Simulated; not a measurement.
# Frequency calculation of GeHCl₃

System: GeHCl₃, SMILES [Cl][GeH]([Cl])[Cl].
Method: PBE/def2-SVP, RKS.

The geometry was optimised with PBE/def2-SVP. Figures and captions count atoms from 1; the log counts them from 0 in places.

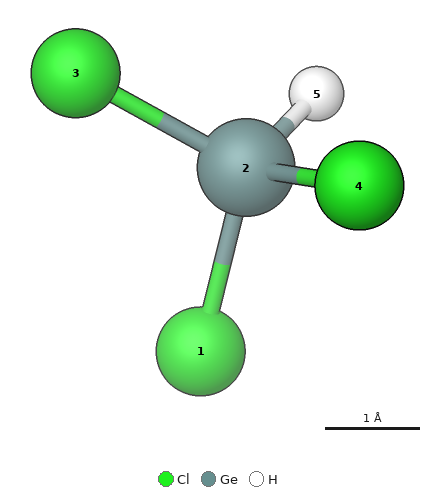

**Figure 1.** The structure (ball-and-stick view, seen at a tilt; atoms are numbered from 1 in the order of the input). Sticks mark near contacts.

Results in brief:

- outcome: converged
- total energy: −3456.751303 hartree
- basis functions: 91
- largest force: 0.002 eV/Å
- zero-point energy: 0.011821 hartree
- dipole moment: 1.41 D
- wavenumbers, lowest and highest: 135 and 2124 cm⁻¹
- hardware: 1 thread of Arm Neoverse V1, 112 GiB of memory available, shared host
- wall time: 58 s
- peak memory: 0.13 GiB

Input:
```yaml
basis:
  gaussian:
    orbitals: def2-SVP
crystal:
  periodic: [false, false, false]
  atoms:
    - {symbol: Cl, position_ang: [-1.194151, -0.009960, 1.728267]}
    - {symbol: Ge, position_ang: [0.102711, 0.090941, 0.006258]}
    - {symbol: Cl, position_ang: [1.138014, -1.792629, -0.187715]}
    - {symbol: Cl, position_ang: [-1.110178, 0.394820, -1.752685]}
    - {symbol: H, position_ang: [1.113705, 1.243329, 0.164675]}
hamiltonian:
  xc: pbe
phonons:
  temperatures:
    t_min: 298.15
    t_max: 298.15
    t_step: 1
```

Launched with:
```bash
dft run job.yaml --threads 1 --pin off --max-ram 3480MiB --events-out events.jsonl --progress --plain --runs-dir runs
```

Log:
```
Functional definition: PBE
  name "PBE"
  parameter kappa = 0.804
  parameter beta = 0.06672455060314922
  exchange = pbe_x(kappa = kappa, mu = beta*pi^2/3)
  correlation = pbe_c(beta = beta)
994 factors; their error is unknown
mean field evaluation 1: about -94062.0089 eV, gradient 2.6e1 eV
mean field evaluation 2: about -94060.5815 eV, gradient 3.9e1 eV
mean field evaluation 4: about -94063.0580 eV, gradient 9.7e-1 eV
mean field evaluation 8: about -94062.9948 eV, gradient 5.0e-2 eV
mean field -94062.99483041 eV, -3456.7513018296 hartree, gradient 2.0e-5 eV, S^2 0.000000; 0 other end points of the search recorded, 0 dependent functions left out
the calculation of the forces begins
reference -94062.99485792 eV, -3456.7513028408 hartree; 42, 42 occupied and 49, 49 virtual orbitals, 994 factors
these checks for a lower state are left out or cut short: stability, starts, cluster_reference, orbital_swaps, neighbouring_geometries, increment
994 factors; their error is unknown
mean field evaluation 16: about -94063.0602 eV, gradient 9.6e-2 eV
mean field -94062.99480893 eV, -3456.7513010405 hartree, gradient 1.9e-6 eV, S^2 0.000000; 0 other end points of the search recorded, 0 dependent functions left out
[... from here on the field's lines of each further geometry are left out, up to the last ...]
the calculation of the forces begins
reference -94062.99485238 eV, -3456.7513026372 hartree; 42, 42 occupied and 49, 49 virtual orbitals, 994 factors
these checks for a lower state are left out or cut short: stability, starts, cluster_reference, orbital_swaps, neighbouring_geometries, increment
994 factors; their error is unknown
mean field evaluation 192: about -94062.9948 eV, gradient 4.7e-6 eV
mean field -94062.99482455 eV, -3456.7513016143 hartree, gradient 2.6e-6 eV, S^2 0.000000; 0 other end points of the search recorded, 0 dependent functions left out
the calculation of the forces begins
reference -94062.99485207 eV, -3456.7513026256 hartree; 42, 42 occupied and 49, 49 virtual orbitals, 994 factors
Total energy: -94062.99485792 eV, -3456.7513028408 hartree
Atom 0 at    -1.194151    -0.009960     1.728267 Å, force    -0.000441     0.000524     0.001350 eV/Å
Atom 1 at     0.102711     0.090941     0.006258 Å, force    -0.001219    -0.001362    -0.000158 eV/Å
Atom 2 at     1.138014    -1.792629    -0.187715 Å, force     0.001273    -0.000759    -0.000089 eV/Å
Atom 3 at    -1.110178     0.394820    -1.752685 Å, force    -0.000306     0.000808    -0.001169 eV/Å
Atom 4 at     1.113705     1.243329     0.164675 Å, force     0.000692     0.000789     0.000066 eV/Å
Dipole moment:     0.192894     0.219849     0.030186 e Å
Vibrations: 135.12 135.23 169.92 395.30 434.90 434.92 679.78 679.79 2123.78 cm⁻¹, zero-point energy 0.321661 eV
```

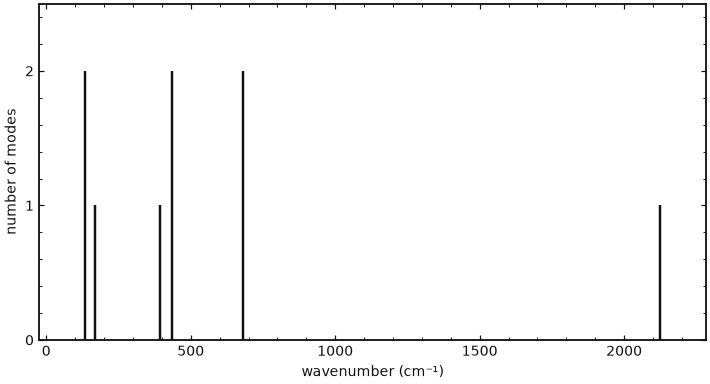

**Figure 2.** Harmonic vibrational wavenumbers from the force constants; neighbouring modes closer than 9 cm⁻¹ are counted in one stick. 9 modes from 135 to 2124 cm⁻¹, none imaginary.

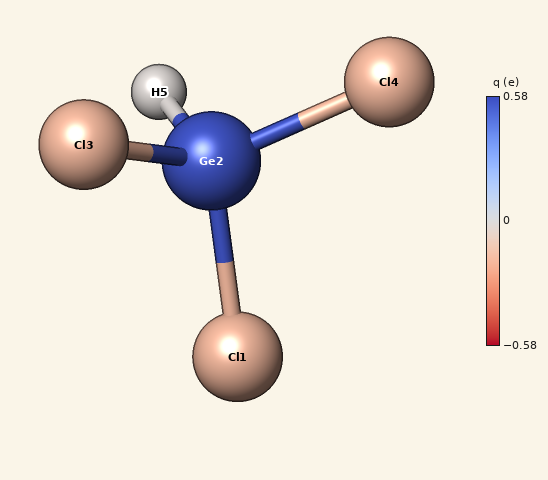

**Figure 3.** Mulliken charges, as the colour of each atom (ball-and-stick view, seen at a tilt; atoms are numbered from 1 in the order of the input; Mulliken charges depend strongly on the basis). By element: Cl −0.18, Ge +0.55 and H −0.01 e.
